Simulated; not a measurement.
# States layer by layer in Se/Os(0001)

The density of states of Se/Os(0001), projected onto the atoms of each layer (r²SCAN, 7 × 7 k-points in the plane). Symbols along the top name the layers, the dashed line is the Fermi level. The brightest or darkest 1 % of values share one colour.

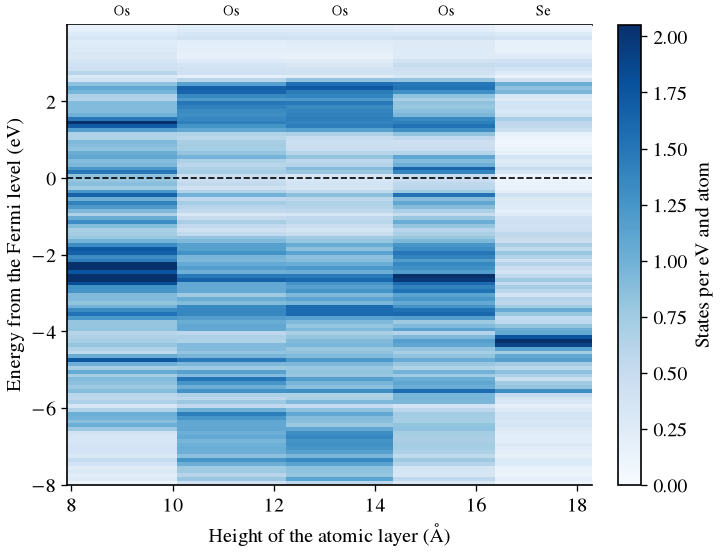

Within 1 eV of the Fermi level the Os layer at 9.0 Å has the most states, 1.04 per eV and atom, and the Se layer at 17.3 Å (one atom a cell, where full layers have four) the fewest, 0.24. There is one Se atom to 26.0 Å² of surface. Se sits on the upper face alone, in hcp hollows; whether it would rather sit elsewhere isn't told here. The lower face is bare. Spin–orbit coupling is left out.

Values given without a source come from calculations.

Measured cost: 8.3 min on 4 threads of Arm Neoverse V1, shared host (relaxation of atoms and DOS, r2SCAN, Os16Se, 17 atoms, k-mesh 7×7×1, cutoff 500 eV).
